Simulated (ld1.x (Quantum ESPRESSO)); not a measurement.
# Pseudopotential generation for Ac

- system: actinium (Ac, Z = 89), core [Xe] 4f14 5d10, reference valence 5f0 6s2 6p6 6d1 7s1.5 7p0 (an ion of charge +0.5), valence charge 11.
- method: ultrasoft potential, PBE, scalar-relativistic, made with ld1.x (Quantum ESPRESSO) 7.5

## The input
```
 &input
   title='Ac', zed=89., rel=1, dft='PBE', iswitch=3,
   config='[Rn] 5f0 6d1 7s1.5 7p0',
   nld=4, rlderiv=3.95, eminld=-5.0, emaxld=5.0, deld=0.02
 /
 &inputp
   pseudotype=3, tm=.true., lloc=-1, rcloc=3.45,
   nlcc=.true., new_core_ps=.true., rcore=0.35,
   file_pseudopw='Ac.UPF', file_wfcaegen='ae.wfc', file_wfcncgen='nc.wfc', file_beta='beta', file_chi='chi', file_wfcusgen='us.wfc'
 /
8
6S  1  0   2.00   0.00  0.50  0.70  0.0
7S  2  0   1.50   0.00  0.50  0.70  0.0
6P  2  1   6.00   0.00  2.55  3.35  0.0
7P  3  1   0.00   0.00  2.55  3.35  0.0
6D  3  2   1.00   0.00  3.30  3.65  0.0
6D  3  2   0.00   0.25  3.30  3.65  0.0
5F  4  3   0.00   0.00  1.60  1.85  0.0
5F  4  3   0.00   2.90  1.60  1.85  0.0
 &test
   configts(1)='5f0 6s2 6p6 6d1 7s1.5 7p0'
 /
```

Hardware: 1 CPU thread, shared host.

Launched with:
```bash
ld1.x < Ac.in > Ac.out
```

## The program's output
```
     Program LD1 v.7.5
     --------------------------- All-electron run ----------------------------

     Ac
     scalar relativistic calculation

     atomic number is 89.00
     dft =PBE   lsd =0 sic =0 latt =0  beta=0.20 tr2=1.0E-14
     Exchange-correlation= PBE
                           (   1   4   3   4   0   0   0)
     mesh =1289 r(mesh) = 100.62127 a.u. xmin = -7.00 dx = 0.01250
     1 Ry =  13.60569312 eV, c = 137.03599908

     n l     nl                  e(Ry)          e(Ha)          e(eV)
     1 0     1S 1( 2.00)     -7873.7219     -3936.8610   -107127.4439
     2 0     2S 1( 2.00)     -1453.6972      -726.8486    -19778.5582
     2 1     2P 1( 6.00)     -1220.1302      -610.0651    -16600.7170
     3 0     3S 1( 2.00)      -362.6581      -181.3290     -4934.2143
     3 1     3P 1( 6.00)      -297.2811      -148.6405     -4044.7149
     4 0     4S 1( 2.00)       -90.2666       -45.1333     -1228.1399
     4 1     4P 1( 6.00)       -68.8945       -34.4472      -937.3569
     3 2     3D 1(10.00)      -237.8262      -118.9131     -3235.7906
     5 0     5S 1( 2.00)       -19.5182        -9.7591      -265.5580
     5 1     5P 1( 6.00)       -13.0758        -6.5379      -177.9056
     4 2     4D 1(10.00)       -46.4528       -23.2264      -632.0225
     6 0     6S 1( 2.00)        -3.1860        -1.5930       -43.3478
     5 2     5D 1(10.00)        -6.0929        -3.0464       -82.8976
     4 3     4F 1(14.00)       -22.3096       -11.1548      -303.5380
     6 1     6P 1( 6.00)        -1.6811        -0.8406       -22.8727
     5 3     5F 1( 0.00)        -0.1949        -0.0975        -2.6520
     6 2     6D 1( 1.00)        -0.3490        -0.1745        -4.7479
     7 0     7S 1( 1.50)        -0.4585        -0.2292        -6.2376
     7 1     7P 1( 0.00)        -0.2266        -0.1133        -3.0835

     final scf error:  8.2E-15 reached in  38 iterations

     Etot =  -51407.575664 Ry,  -25703.787832 Ha, -699435.698682 eV

     Ekin =   59735.215479 Ry,   29867.607739 Ha,  812739.010437 eV
     Encl = -129506.350901 Ry,  -64753.175451 Ha,-1762023.667839 eV
     Eh   =   19253.013915 Ry,    9626.506957 Ha,  261950.599016 eV
     Exc  =    -889.454156 Ry,    -444.727078 Ha,  -12101.640296 eV

     normalization and overlap integrals

     s(1S/1S) =  1.000000  <r> =   0.0143  <r2> =    0.0003  r(max) =   0.0086
     s(2S/2S) =  1.000000  <r> =   0.0602  <r2> =    0.0043  r(max) =   0.0510
     s(2P/2P) =  1.000000  <r> =   0.0556  <r2> =    0.0038  r(max) =   0.0428
     s(3S/3S) =  1.000000  <r> =   0.1552  <r2> =    0.0276  r(max) =   0.1439
     s(3P/3P) =  1.000000  <r> =   0.1588  <r2> =    0.0293  r(max) =   0.1457
     s(4S/4S) =  1.000000  <r> =   0.3376  <r2> =    0.1286  r(max) =   0.3203
     s(4P/4P) =  1.000000  <r> =   0.3625  <r2> =    0.1492  r(max) =   0.3409
     s(3D/3D) =  1.000000  <r> =   0.1442  <r2> =    0.0243  r(max) =   0.1193
     s(5S/5S) =  1.000000  <r> =   0.7139  <r2> =    0.5696  r(max) =   0.6780
     s(5P/5P) =  1.000000  <r> =   0.8047  <r2> =    0.7266  r(max) =   0.7493
     s(4D/4D) =  1.000000  <r> =   0.3773  <r2> =    0.1639  r(max) =   0.3452
     s(6S/6S) =  1.000000  <r> =   1.5993  <r2> =    2.8569  r(max) =   1.4533
     s(5D/5D) =  1.000000  <r> =   0.9606  <r2> =    1.0494  r(max) =   0.8597
     s(4F/4F) =  1.000000  <r> =   0.3787  <r2> =    0.1688  r(max) =   0.3009
     s(6P/6P) =  1.000000  <r> =   1.9727  <r2> =    4.3797  r(max) =   1.7531
     s(5F/5F) =  1.000000  <r> =   2.0226  <r2> =    5.5470  r(max) =   1.2666
     s(6D/6D) =  1.000000  <r> =   3.3490  <r2> =   13.1519  r(max) =   2.6153
     s(7S/7S) =  1.000000  <r> =   4.1624  <r2> =   19.4380  r(max) =   3.6651
     s(7P/7P) =  1.000000  <r> =   5.6935  <r2> =   36.4932  r(max) =   4.9474

     ------------------------ End of All-electron run ------------------------

     --------------------- Generating US pseudopotential ---------------------

      Generating local potential from pseudized AE potential:
      Matching radius rcloc =   3.4500

      Local pseudo, rcloc= 3.443 Estimated cut-off energy=     2.02 Ry

      Computing core charge for nlcc:

       r > 0.35 : true rho core
      Core charge pseudized with two Bessel functions
      Integrated core pseudo-charge :  58.24

      Wfc   6S  rcut= 0.502  Using Troullier-Martins method
      Wfc-us  6S rcutus= 0.695  Estimated cut-off energy=   118.70 Ry

      Wfc   7S  rcut= 0.502  Using Troullier-Martins method
      Wfc-us  7S rcutus= 0.695  Estimated cut-off energy=   123.39 Ry

      Wfc   6P  rcut= 2.551  Using Troullier-Martins method
      Wfc-us  6P rcutus= 3.358  Estimated cut-off energy=     7.75 Ry

      Wfc   7P  rcut= 2.551  Using Troullier-Martins method
      Wfc-us  7P rcutus= 3.358  Estimated cut-off energy=    14.47 Ry

      Wfc   6D  rcut= 3.275  Using Troullier-Martins method
      Wfc-us  6D rcutus= 3.620  Estimated cut-off energy=     8.78 Ry

      Wfc   6D  rcut= 3.275  Using Troullier-Martins method
      Wfc-us  6D rcutus= 3.620  Estimated cut-off energy=    12.84 Ry

      Wfc   5F  rcut= 1.586  Using Troullier-Martins method
      Wfc-us  5F rcutus= 1.843  Estimated cut-off energy=    45.81 Ry

      Wfc   5F  rcut= 1.586  Using Troullier-Martins method
      Wfc-us  5F rcutus= 1.843  Estimated cut-off energy=    77.05 Ry

       Warning: n=1, l=0 expected 0 nodes, found 1
       Setting wfc to zero for this iteration
       (This warning will only be printed once per wavefunction)

       Zero norm: self consistency problem; state:  2 (l=  0, j=0.0)

       Warning: n=2, l=0 expected 1 nodes, found 2
       Setting wfc to zero for this iteration
       (This warning will only be printed once per wavefunction)

       Zero norm: self consistency problem; state:  5 (l=  0, j=0.0)

     ------------------- End of pseudopotential generation -------------------

     --------------------------- All-electron run ----------------------------

     Ac
     scalar relativistic calculation

     atomic number is 89.00
     dft =PBE   lsd =0 sic =0 latt =0  beta=0.20 tr2=1.0E-14
     Exchange-correlation= PBE
                           (   1   4   3   4   0   0   0)
     mesh =1289 r(mesh) = 100.62127 a.u. xmin = -7.00 dx = 0.01250
     1 Ry =  13.60569312 eV, c = 137.03599908

     n l     nl                  e(Ry)          e(Ha)          e(eV)
     1 0     1S 1( 2.00)     -7873.7219     -3936.8610   -107127.4439
     2 0     2S 1( 2.00)     -1453.6972      -726.8486    -19778.5582
     2 1     2P 1( 6.00)     -1220.1302      -610.0651    -16600.7170
     3 0     3S 1( 2.00)      -362.6581      -181.3290     -4934.2143
     3 1     3P 1( 6.00)      -297.2811      -148.6405     -4044.7149
     4 0     4S 1( 2.00)       -90.2666       -45.1333     -1228.1399
     4 1     4P 1( 6.00)       -68.8945       -34.4472      -937.3569
     3 2     3D 1(10.00)      -237.8262      -118.9131     -3235.7906
     5 0     5S 1( 2.00)       -19.5182        -9.7591      -265.5580
     5 1     5P 1( 6.00)       -13.0758        -6.5379      -177.9056
     4 2     4D 1(10.00)       -46.4528       -23.2264      -632.0225
     6 0     6S 1( 2.00)        -3.1860        -1.5930       -43.3478
     5 2     5D 1(10.00)        -6.0929        -3.0464       -82.8976
     4 3     4F 1(14.00)       -22.3096       -11.1548      -303.5380
     6 1     6P 1( 6.00)        -1.6811        -0.8406       -22.8727
     5 3     5F 1( 0.00)        -0.1949        -0.0975        -2.6520
     6 2     6D 1( 1.00)        -0.3490        -0.1745        -4.7479
     7 0     7S 1( 1.50)        -0.4585        -0.2292        -6.2376
     7 1     7P 1( 0.00)        -0.2266        -0.1133        -3.0835

     final scf error:  8.2E-15 reached in  38 iterations

     Etot =  -51407.575664 Ry,  -25703.787832 Ha, -699435.698682 eV

     Ekin =   59735.215479 Ry,   29867.607739 Ha,  812739.010437 eV
     Encl = -129506.350901 Ry,  -64753.175451 Ha,-1762023.667839 eV
     Eh   =   19253.013915 Ry,    9626.506957 Ha,  261950.599016 eV
     Exc  =    -889.454156 Ry,    -444.727078 Ha,  -12101.640296 eV

     normalization and overlap integrals

     s(1S/1S) =  1.000000  <r> =   0.0143  <r2> =    0.0003  r(max) =   0.0086
     s(2S/2S) =  1.000000  <r> =   0.0602  <r2> =    0.0043  r(max) =   0.0510
     s(2P/2P) =  1.000000  <r> =   0.0556  <r2> =    0.0038  r(max) =   0.0428
     s(3S/3S) =  1.000000  <r> =   0.1552  <r2> =    0.0276  r(max) =   0.1439
     s(3P/3P) =  1.000000  <r> =   0.1588  <r2> =    0.0293  r(max) =   0.1457
     s(4S/4S) =  1.000000  <r> =   0.3376  <r2> =    0.1286  r(max) =   0.3203
     s(4P/4P) =  1.000000  <r> =   0.3625  <r2> =    0.1492  r(max) =   0.3409
     s(3D/3D) =  1.000000  <r> =   0.1442  <r2> =    0.0243  r(max) =   0.1193
     s(5S/5S) =  1.000000  <r> =   0.7139  <r2> =    0.5696  r(max) =   0.6780
     s(5P/5P) =  1.000000  <r> =   0.8047  <r2> =    0.7266  r(max) =   0.7493
     s(4D/4D) =  1.000000  <r> =   0.3773  <r2> =    0.1639  r(max) =   0.3452
     s(6S/6S) =  1.000000  <r> =   1.5993  <r2> =    2.8569  r(max) =   1.4533
     s(5D/5D) =  1.000000  <r> =   0.9606  <r2> =    1.0494  r(max) =   0.8597
     s(4F/4F) =  1.000000  <r> =   0.3787  <r2> =    0.1688  r(max) =   0.3009
     s(6P/6P) =  1.000000  <r> =   1.9727  <r2> =    4.3797  r(max) =   1.7531
     s(5F/5F) =  1.000000  <r> =   2.0226  <r2> =    5.5470  r(max) =   1.2666
     s(6D/6D) =  1.000000  <r> =   3.3490  <r2> =   13.1519  r(max) =   2.6153
     s(7S/7S) =  1.000000  <r> =   4.1624  <r2> =   19.4380  r(max) =   3.6651
     s(7P/7P) =  1.000000  <r> =   5.6935  <r2> =   36.4932  r(max) =   4.9474

     ------------------------ End of All-electron run ------------------------

     Computing logarithmic derivative in   3.92605
       Zero norm: self consistency problem; state:  2 (l=  0, j=0.0)

       Warning: n=2, l=1 expected 0 nodes, found 1
       Setting wfc to zero for this iteration
       (This warning will only be printed once per wavefunction)

       Zero norm: self consistency problem; state:  3 (l=  1, j=0.0)

 %%%%%%%%%%%%%%%%%%%%%%%%%%%%%%%%%%%%%%%%%%%%%%%%%%%%%%%%%%%%%%%%%%%%%%%%%%%%%%
     Error in routine chargeps (1):
     negative rho
 %%%%%%%%%%%%%%%%%%%%%%%%%%%%%%%%%%%%%%%%%%%%%%%%%%%%%%%%%%%%%%%%%%%%%%%%%%%%%%

     stopping ...
```

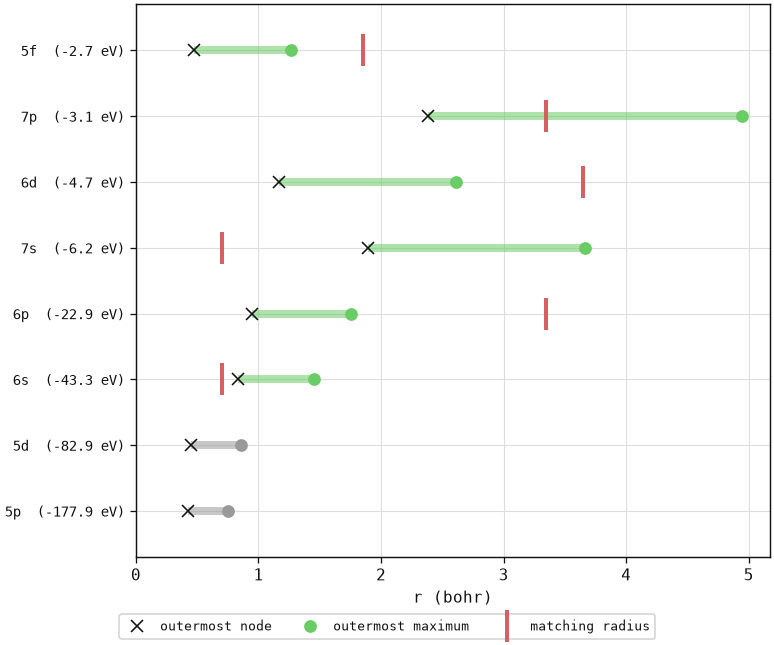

**Figure 1.** Outer shells of the all-electron reference atom: each bar runs from the outermost node (or the nucleus) to the outermost maximum of u(r); the tick is the radius chosen for the pseudo-wave. Shells without a tick have no pseudo-wave of their own. Levels, nodes and maxima are from ld1.x, scalar-relativistic.

- Radii against the shells: 6s: 0.70 bohr, inside the outermost node; 6p: 3.35 bohr, outside the maximum; 7s: 0.70 bohr, inside the outermost node; 6d: 3.65 bohr, outside the maximum; 7p: 3.35 bohr, between node and maximum; 5f: 1.85 bohr, outside the maximum.

## Outcome

| quantity | value |
| --- | --- |
| outcome | ended with an error |
| wall time | 2.2 s |

## What went wrong

The generator stopped with the message “chargeps: negative rho”. In words: the spherical valence density built from the smooth waves and the augmentation charge turned negative at some radius. The 6s radius (0.500 bohr) lies inside the outermost all-electron node (0.835 bohr).
